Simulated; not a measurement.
Input

```
crystal:
  periodic: [false, false, false]
  atoms:
    - {symbol: Al, position_ang: [0.417696, -0.915234, -0.822961]}
    - {symbol: S, position_ang: [2.497976, -0.330365, -0.678180]}
    - {symbol: F, position_ang: [-0.558075, -0.215941, -1.943865]}
    - {symbol: F, position_ang: [-0.054089, -2.306634, -0.089806]}
    - {symbol: H, position_ang: [0.138334, 0.757905, 0.776355]}
    - {symbol: C, position_ang: [-0.928078, 0.614862, 1.003579]}
    - {symbol: H, position_ang: [2.318116, 0.672173, -1.557120]}
    - {symbol: H, position_ang: [-1.267068, -0.417106, 0.872372]}
    - {symbol: H, position_ang: [-1.043228, 0.860247, 2.058665]}
    - {symbol: H, position_ang: [-1.521483, 1.279994, 0.380962]}
basis:
  gaussian: {orbitals: def2-TZVPP}
hamiltonian: {xc: pbe0, dispersion: d4}
output: {orbitals: {seedname: orbitals}}
```

Command:

```sh
dft run in.yaml --threads 4 --pin off --events-out ev --progress --plain --max-ram 9574MiB
```

The reactant side of a reaction path; geometry: PBE0-D4/def2-TZVP.

The calculation used an electronic-structure code, RKS PBE0-D4/def2-TZVPP.

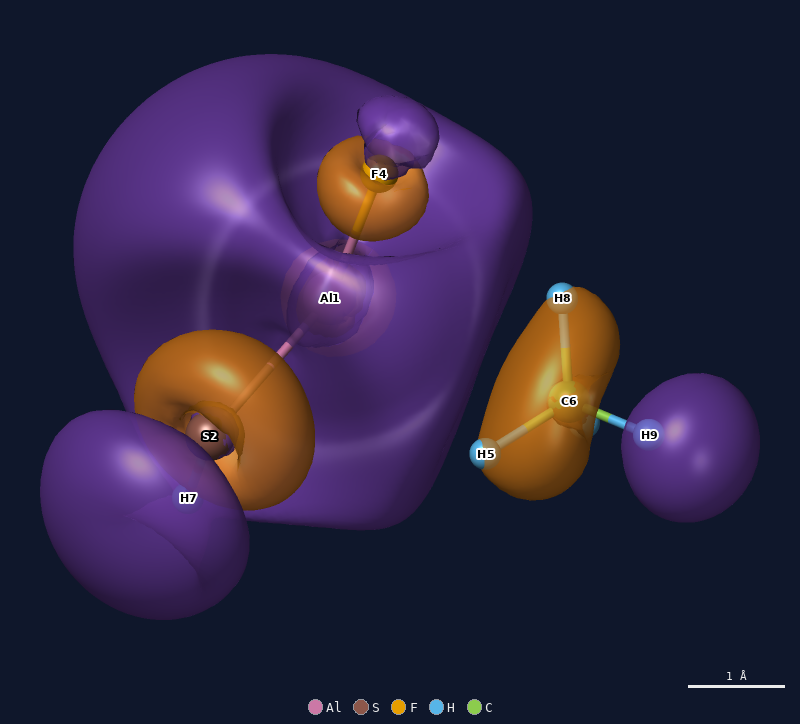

AlF₂HS···CH₄. The LUMO at ±0.06 Å⁻³ᐟ² (orange and purple are the two phases), seen at a tilt.

Q: Describe this orbital and give its energy.

A: It lies mainly on Al1 (about 45 %), S2 (about 20 %), F3 (about 10 %), F4 (about 5 %) and C6 (about 5 %). Its energy is −0.38 eV.

Time and hardware: a run of the PBE0-D4/def2-TZVPP calculation behind this (10 atoms in its input) took 2.8 s on 4 threads of Arm Neoverse V1. The host was shared, so the time is rough. The program was a development build.
